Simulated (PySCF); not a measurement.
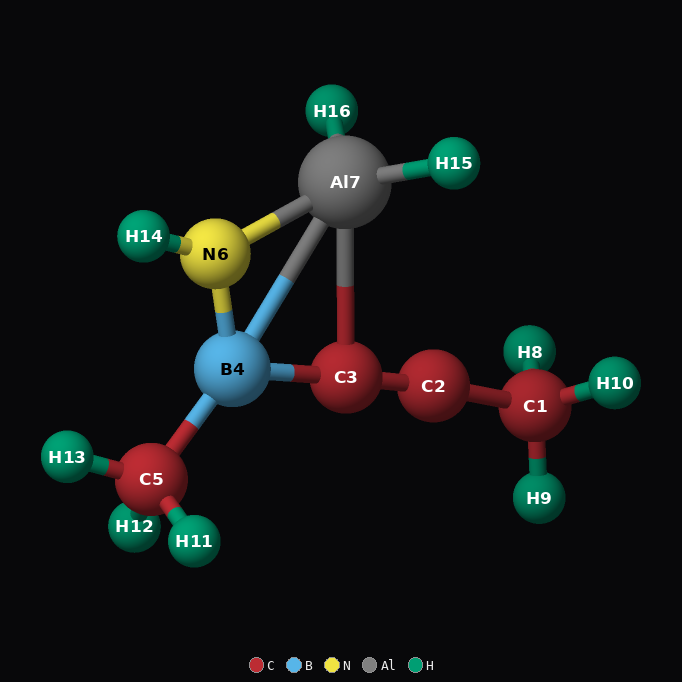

The geometry was computed by an optimisation with GFN2-xTB. No frequency run is at hand to confirm it as a minimum. Method: B3LYP/pcJ-1 indirect spin-spin coupling, non-relativistic, gas phase (PySCF 2.14.0). Isotopes: 27Al, 11B, 13C, 1H, 15N.

Give the spin–spin coupling constants of these pairs, with the number of bonds between them: N6/H14, C3/N6, B4/H13, B4/H14, N6/H16, C1/B4, C2/N6, N6/H11, N6/H13, N6/H12.

| pair | bonds apart | J (Hz) |
| --- | --- | --- |
| N6, H14 | 1 | −82.9 |
| C3, N6 | 2 | −8.6 |
| B4, H13 | 2 | −4.8 |
| B4, H14 | 2 | −4.2 |
| N6, H16 | 2 | −6.0 |
| C1, B4 | 3 | 1.2 |
| C2, N6 | 3 | −2.2 |
| N6, H11 | 3 | −1.3 |
| N6, H13 | 3 | −2.0 |
| N6, H12 | 3 | −1.9 |

The geometry is semi-empirical. Around Al, B such bond lengths and angles can be off by a tenth of an ångström or more and by several degrees, and values that hang on the shape move with them.

Cost: the B3LYP/pcJ-1 indirect spin-spin coupling run behind this (16 atoms in its input) took 2.4 min on one thread of Arm Neoverse N1, with a peak memory of 1.2 GiB. The host was shared with other jobs, which can slow a run.
